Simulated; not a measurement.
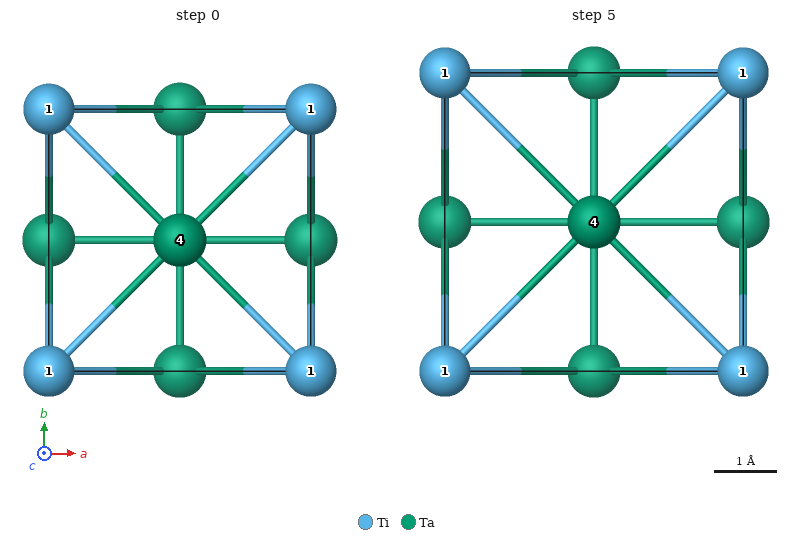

The structure of a crystal of Ta₄Ti (a generated structure, set up in Pm-3m) (coarse preliminary run) before (left) and after (right) a relaxation, at one scale.

A ball-and-stick model of the cell of the calculation, seen along the c axis.

These are results of DFT PBE, scalar-relativistic, plane waves, PAW, not measurements. Settings: plane-wave cutoff 420 eV; k-point mesh 4 × 4 × 4; occupations gaussian; smearing width 0.1 eV; no spin polarisation; cell and atoms relaxed; force threshold 0.04 eV/Å; at most 70 steps.

Question: Describe what moved and what it gained.

Answer: After 4 accepted moves (5 points after the start) the energy has fallen by 1739 meV per atom. All forces vanish by symmetry, so only the cell relaxes. The pressure goes from 105.38 to 0.38 GPa. At 1 point the geometry stayed and the basis and grid were re-selected for the new cell (energy shift of 12.7 meV per atom at most each time). No atom moves by more than 0.005 Å relative to the cell. The volume changes by +47.5 %, with a = b = c 4.264 → 4.854 Å (+13.8 %). Some distances before and after: Ta–Ti 3.015 → 3.432 Å, Ta–Ta 3.015 → 3.432 Å, Ta–Ta 2.132 → 2.427 Å. The space group stays Pm-3m (No. 221). The run took 26 s on 1 thread of AMD EPYC (Zen 3), on a shared host, peak memory 0.42 GiB.
